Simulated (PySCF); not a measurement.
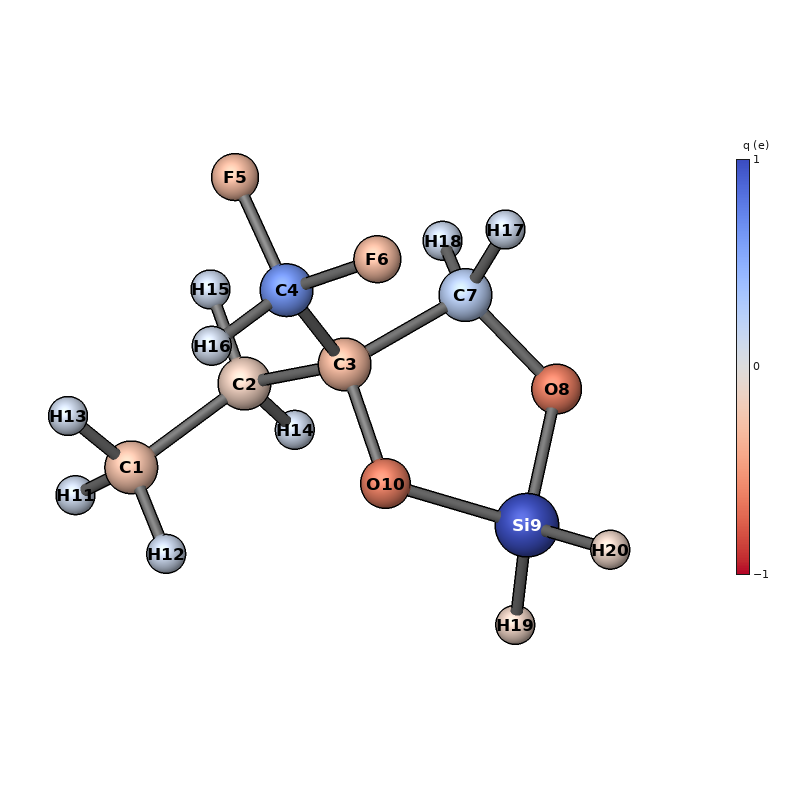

Atoms are coloured by their Mulliken charges. The geometry was computed by an optimisation with GFN2-xTB. No frequency run is at hand to confirm it as a minimum. Level of theory: PBE0/pcSseg-1, gas phase (PySCF 2.14.0).

List the Mulliken charges.

```json
{"atom": "C1", "value (e)": "−0.26"}
{"atom": "C2", "value (e)": "−0.16"}
{"atom": "C3", "value (e)": "−0.31"}
{"atom": "C4", "value (e)": "0.65"}
{"atom": "F5", "value (e)": "−0.30"}
{"atom": "F6", "value (e)": "−0.30"}
{"atom": "C7", "value (e)": "0.23"}
{"atom": "O8", "value (e)": "−0.62"}
{"atom": "Si9", "value (e)": "0.98"}
{"atom": "O10", "value (e)": "−0.62"}
{"atom": "H11", "value (e)": "0.12"}
{"atom": "H12", "value (e)": "0.13"}
{"atom": "H13", "value (e)": "0.11"}
{"atom": "H14", "value (e)": "0.12"}
{"atom": "H15", "value (e)": "0.13"}
{"atom": "H16", "value (e)": "0.10"}
{"atom": "H17", "value (e)": "0.12"}
{"atom": "H18", "value (e)": "0.13"}
{"atom": "H19", "value (e)": "−0.13"}
{"atom": "H20", "value (e)": "−0.12"}
```

Mulliken values depend strongly on the basis set and can even reverse the polarity of a bond. The geometry is semi-empirical. Around Si such bond lengths and angles can be off by a tenth of an ångström or more and by several degrees, and values that hang on the shape move with them.

The PBE0/pcSseg-1 NMR shielding run behind this (20 atoms in its input) took 2.2 min (wall time) on one thread of Intel Xeon at 2.5 GHz, with a peak memory of 1.1 GiB. The host was shared with other jobs, which can slow a run.
